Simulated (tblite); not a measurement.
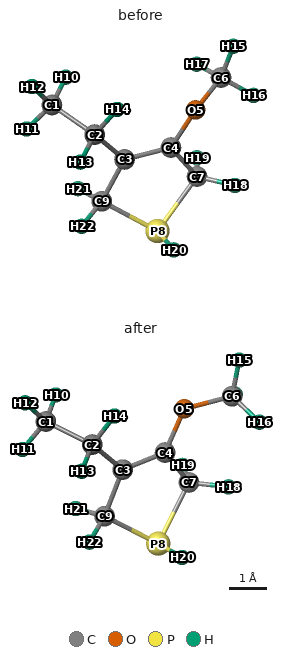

The structure of C₇H₁₃OP before (top) and after (bottom) a relaxation, at one scale.

A ball-and-stick model, seen at a tilt.

All numbers below come from GFN2-xTB geometry optimisation, gas phase (tblite). 

Question: What changed between the two?

Answer: The largest move after the best rigid fit is that of H17, 1.16 Å. Largest moves by element: H 1.16 Å, O 0.61 Å, C 0.36 Å, P 0.12 Å. Among the contacts that change: C7–P8 1.832 → 1.864 Å, C4–O5 1.396 → 1.370 Å, O5–C6 1.431 → 1.405 Å, C4–C7 1.488 → 1.507 Å. Bond angles that change, for instance: C4–C7–P8 98.2° → 105.4°, C7–P8–C9 97.6° → 90.5°, C3–C9–P8 99.3° → 106.2°. Groups turn about C4–O5 by about 55°. Over 120 geometry steps the energy falls by 8.08 kcal/mol. The run took 1.7 s on 1 thread of Arm Neoverse N1 (shared host).
